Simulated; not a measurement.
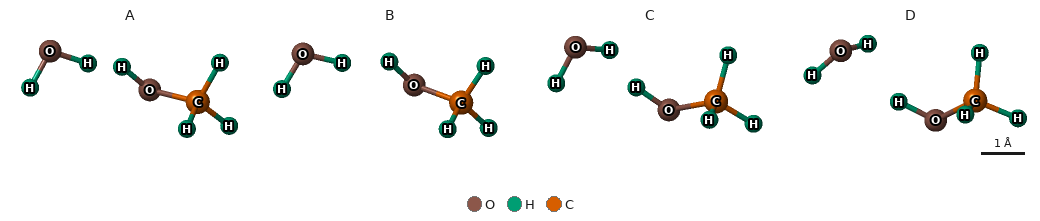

4 geometries from one relaxation of CH₆O₂ (coarse preliminary run), in shuffled order. Style: ball-and-stick. Shown from a free direction.

These are results of RKS PBE-D4/def2-SVP, not measurements. Set-up: force threshold 0.03 eV/Å; at most 250 steps.

### Order the frames from highest to lowest energy.

B, A, C, D. They are steps 0, 4, 11, 19, at +18.5 kJ/mol, +7.15 kJ/mol, +1.60 kJ/mol relative to the last. The energy falls by 18.5 kJ/mol in 15 accepted moves (19 points after the start). The largest force component goes from 1 to 0.028 eV/Å. The line search rejected the trial steps at points 2, 6, 10, 16 of the run, counted from 0. The forces were under the threshold at step 15 (counted from 0), but the run went on from there. An H atom moves most after the best rigid fit: 1.13 Å. By element the largest moves are H 1.13 Å, O 0.86 Å, C 0.16 Å. Some distances before and after: C–H 1.095 → 1.119 Å, H–O 0.966 → 0.985 Å. Bond angles that change, for instance: H–O–H 106.6° → 102.4°, O–C–H 111.6° → 113.6°.

The run behind this (9 atoms in its input) took 11 s (wall time) on 4 threads of Arm Neoverse V1. Launch command: `dft run in.yaml --threads 4 --pin off --events-out ev --progress --plain --max-ram 9574MiB`. The host was shared with other jobs. The program was a development build.
